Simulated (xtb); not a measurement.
**BHClF (SMILES FBCl) at GFN2-xTB**

What is the adiabatic electron affinity of BHClF at GFN2-xTB? 

The calculation is run with xtb 6.7.1.

6 further runs of the same task are left out: 2 that didn't finish, 4 set aside as unsound or not needed.

### Step 1. The structure to begin with

BHClF has 4 atoms, charge 0, and is taken as a singlet. SMILES: `FBCl`. Geometry: a rough force-field guess. The run starts from this shape.

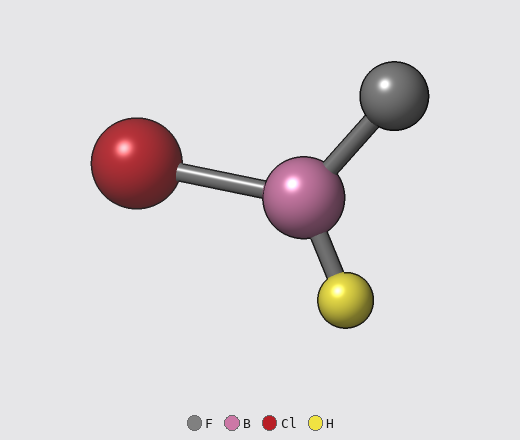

Viewed from a chosen angle; fluorine grey, boron pink, chlorine red, hydrogen yellow.

### Step 2. An optimisation with harmonic vibrations at GFN2-xTB

Input file detailed.inp:

```
$chrg 0
$spin 0
$end
```

Input file input.sdf:

```

     RDKit          3D

  4  3  0  0  0  0  0  0  0  0999 V2000
    1.3983    0.2669   -0.4519 F   0  0  0  0  0  0  0  0  0  0  0  0
    0.0704   -0.0912    0.0817 B   0  0  0  0  0  0  0  0  0  0  0  0
   -1.5179    0.6005   -0.6331 Cl  0  0  0  0  0  0  0  0  0  0  0  0
    0.1048   -0.8365    0.9830 H   0  0  0  0  0  0  0  0  0  0  0  0
  2  1  1  0
  3  2  1  0
  4  2  1  0
M  END
$$$$
```

On the command line:

```sh
xtb input.sdf -I detailed.inp --gfn 2 --ohess --json > out.txt
```

Standard output:

```text
* xtb version 6.7.1
[...]
          :  # basis functions                  19          :
[...]
          :  # electrons                        18          :
[...]
          :  Hamiltonian                  GFN2-xTB          :
[...]
          :  net charge                          0          :
          :  unpaired electrons                  0          :
[...]
   *** convergence criteria satisfied after 13 iterations ***
[...]
   *** GEOMETRY OPTIMIZATION CONVERGED AFTER 8 ITERATIONS ***
[...]
   *** convergence criteria satisfied after 3 iterations ***
[...]
         ::                     SUMMARY                     ::
         :::::::::::::::::::::::::::::::::::::::::::::::::::::
         :: total energy             -11.102007240672 Eh    ::
         :: gradient norm              0.000822885952 Eh/a0 ::
         :: HOMO-LUMO gap              4.739554757470 eV    ::
         ::.................................................::
         :: SCC energy               -11.138176331364 Eh    ::
         :: -> isotropic ES            0.041939598722 Eh    ::
         :: -> anisotropic ES          0.000404744762 Eh    ::
         :: -> anisotropic XC         -0.003655086723 Eh    ::
         :: -> dispersion             -0.001250533803 Eh    ::
         :: repulsion energy           0.036169090692 Eh    ::
         :: add. restraining           0.000000000000 Eh    ::
         :: total charge               0.000000000000 e     ::
         :::::::::::::::::::::::::::::::::::::::::::::::::::::
[...]
         9        2.0000           -0.4451531             -12.1132 (HOMO)
        10                         -0.2709776              -7.3737 (LUMO)
[...]
     #   Z          covCN         q      C6AA      α(0)
     1   9          0.741    -0.235    11.603     4.023
     2   5          2.484     0.451    17.007     7.256
     3  17          0.843    -0.172   104.472    15.636
     4   1          0.938    -0.045     3.973     3.116
Molecule has the following symmetry elements: (sigma)
It seems to be the Cs point group
[...]
     #   Z sym  total        # sym  WBO       # sym  WBO       # sym  WBO
 ---------------------------------------------------------------------------
     1   9      1.213 --     2      1.127
     2   5      3.281 --     3      1.194     1      1.127     4      0.961
     3  17      1.279 --     2      1.194
     4   1      0.998 --     2      0.961
 ---------------------------------------------------------------------------
molecular dipole:
                 x           y           z       tot (Debye)
 q only:       -0.053      -0.306       0.368
   full:        0.023      -0.269       0.314       1.053
molecular quadrupole (traceless):
[...]
 projected vibrational frequencies (cm⁻¹)
eigval :       -0.00    -0.00    -0.00    -0.00     0.00     0.00
eigval :      367.95   698.05   749.78  1024.85  1208.01  2630.03
 reduced masses (amu)
    1:      2.39    2:     12.76    3:     16.16    4:     16.33    5:     14.99    6:     22.21
    7:     15.85    8:      1.57    9:      5.29   10:      1.18   11:      9.45   12:      1.09
 IR intensities (km·mol⁻¹)
    1:      4.81    2:      0.31    3:      0.24    4:      0.03    5:      0.22    6:      0.03
    7:     13.58    8:     60.18    9:     25.45   10:     76.47   11:    404.23   12:     69.58
[...]
         ::                  THERMODYNAMIC                  ::
         :::::::::::::::::::::::::::::::::::::::::::::::::::::
         :: total free energy         -11.112297173401 Eh   ::
         ::.................................................::
         :: total energy              -11.102007240673 Eh   ::
         :: zero point energy           0.015215138465 Eh   ::
         :: G(RRHO) w/o ZPVE           -0.025505071193 Eh   ::
         :: G(RRHO) contrib.           -0.010289932728 Eh   ::
         :::::::::::::::::::::::::::::::::::::::::::::::::::::
[...]
          | TOTAL ENERGY              -11.102007240673 Eh   |
          | TOTAL ENTHALPY            -11.082416135976 Eh   |
          | TOTAL FREE ENERGY         -11.112297173401 Eh   |
          | GRADIENT NORM               0.000822888436 Eh/α |
[...]
```

Standard error:

```text
normal termination of xtb
```

Run time: 0.062 s. Hardware: 1 thread of Arm Neoverse V1, shared host.

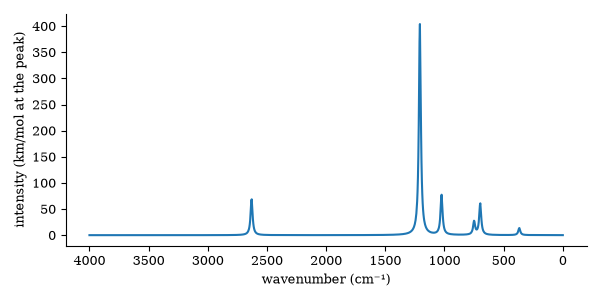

Harmonic infrared spectrum, unscaled, lines broadened by 10 cm⁻¹.

### Step 3. The doublet anion: a structure relaxation at GFN2-xTB

Input file input.xyz:

```xyz
4
BClFH
F      1.23036000     0.28195000    -0.45576000
B      0.07737000    -0.08129000     0.06430000
Cl    -1.33650000     0.56265000    -0.59979000
H      0.08438000    -0.82361000     0.97095000
```

On the command line:

```sh
xtb --opt sloppy --gfn 2 --wbo --chrg -1 -u 1 -- input.xyz | tee xtb.out
```

Standard output (excerpt; [...] marks lines left out):

```text
* xtb version 6.7.1
[...]
          :  # basis functions                  19          :
[...]
          :  # electrons                        19          :
[...]
          :  Hamiltonian                  GFN2-xTB          :
[...]
          :  net charge                         -1          :
          :  unpaired electrons                  1          :
[...]
   *** convergence criteria satisfied after 14 iterations ***
[...]
   *** GEOMETRY OPTIMIZATION CONVERGED AFTER 11 ITERATIONS ***
[...]
   *** convergence criteria satisfied after 3 iterations ***
[...]
         ::                     SUMMARY                     ::
         :::::::::::::::::::::::::::::::::::::::::::::::::::::
         :: total energy             -11.243966992127 Eh    ::
         :: gradient norm              0.003069186154 Eh/a0 ::
         :: HOMO-LUMO gap              5.462462827575 eV    ::
         ::.................................................::
         :: SCC energy               -11.258939590463 Eh    ::
         :: -> isotropic ES            0.176690222070 Eh    ::
         :: -> anisotropic ES         -0.007780129371 Eh    ::
         :: -> anisotropic XC         -0.006617848171 Eh    ::
         :: -> dispersion             -0.001886835482 Eh    ::
         :: repulsion energy           0.014972598336 Eh    ::
         :: add. restraining           0.000000000000 Eh    ::
         :: total charge              -1.000000000000 e     ::
         :::::::::::::::::::::::::::::::::::::::::::::::::::::
[...]
        10        1.0000           -0.0335275              -0.9123 (HOMO)
        11                          0.1672143               4.5501 (LUMO)
[...]
molecular dipole:
                 x           y           z       tot (Debye)
 q only:        0.545      -0.964       0.370
   full:        0.810      -0.739       0.650       3.242
molecular quadrupole (traceless):
[...]
          | TOTAL ENERGY              -11.243966992127 Eh   |
          | GRADIENT NORM               0.003069186154 Eh/α |
          | HOMO-LUMO GAP               5.462462827575 eV   |
           -------------------------------------------------
[...]
```

Standard error:

```text
normal termination of xtb
```

It also wrote xtbopt.xyz:

```text
4
 energy: -11.243966992127 gnorm: 0.003069186154 xtb: 6.7.1 (unknown-commit)
F            1.28416842415621        0.38515090039606       -0.38761850341821
B            0.12718233562587       -0.41116819621878       -0.13324637118179
Cl          -1.41782174143206        0.65896112893209       -0.54794209510943
H            0.06208098164996       -0.69324383310940        1.04850696970941
```

Run time: 0.034 s. Hardware: 1 thread of Arm Neoverse V1, shared host.

Step by step:

```tsv
step	energy from the first frame kept (eV)
0	0.0000
1	-0.3833
2	-0.8905
3	-0.5477
4	-0.9582
5	-0.9964
6	-1.0163
7	-1.0324
8	-1.0374
9	-1.0411
10	-1.0432
```

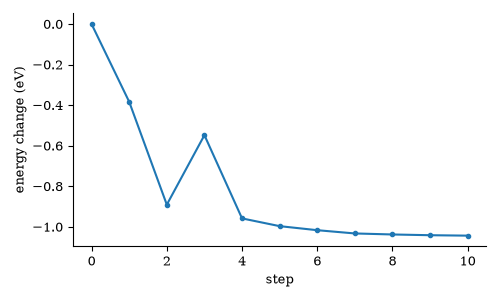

Energy along the run.

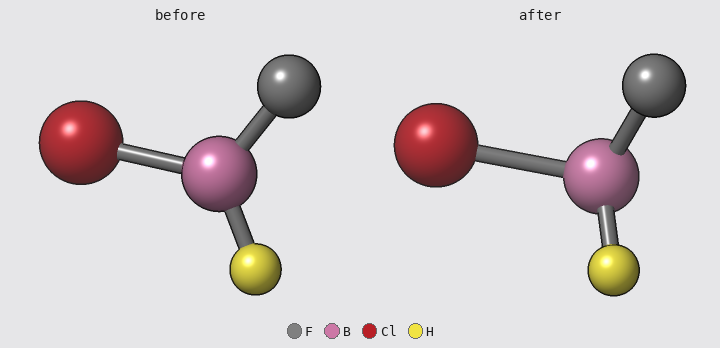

Before and after, at one scale.

After the run. Bond lengths: F1–B2 1.427 Å, B2–Cl3 1.925 Å, B2–H4 1.217 Å. Angles: F1–B2–Cl3 107.6°, F1–B2–H4 110.2°, Cl3–B2–H4 107.2°.

### Step 4. Results

Level: GFN2-xTB.

| quantity | value |
| --- | --- |
| run 1, GFN2-xTB: total energy at the end | -11.10201 Eh |
| run 1, GFN2-xTB: dipole moment | 1.05 D |
| run 1, GFN2-xTB: HOMO energy | -12.11 eV |
| run 1, GFN2-xTB: LUMO energy | -7.37 eV |
| run 1, GFN2-xTB: HOMO–LUMO gap | 4.74 eV |
| run 1, GFN2-xTB: dispersion energy | -3.28 kJ/mol |
| run 1, GFN2-xTB: mean polarisability (D4 model) | 30.0 bohr³ |
| run 1, GFN2-xTB: lowest harmonic wavenumber | 368 cm⁻¹ |
| run 1, GFN2-xTB: highest harmonic wavenumber | 2630 cm⁻¹ |
| run 1, GFN2-xTB: zero-point energy | 39.9 kJ/mol |
| doublet anion: total energy at the end | -11.24397 Eh |
| doublet anion: HOMO energy (partly filled) | -0.91 eV |
| doublet anion: LUMO energy | 4.55 eV |
| doublet anion: dispersion energy | -4.95 kJ/mol |
| doublet anion: mean polarisability (D4 model) | 35.5 bohr³ |
| adiabatic electron affinity (to the doublet anion, no zero-point term) | 3.863 eV |

**Reading.** No empirical shift is applied, and without it xTB methods put this difference several eV too high. The adiabatic electron affinity (to the doublet anion, no zero-point term) is 3.86 eV (89 kcal/mol). All 6 modes (run 1, GFN2-xTB) are real, so the shape is a minimum at this level. The optimisation (doublet anion) took 11 steps and changed the energy by -1.043 eV.
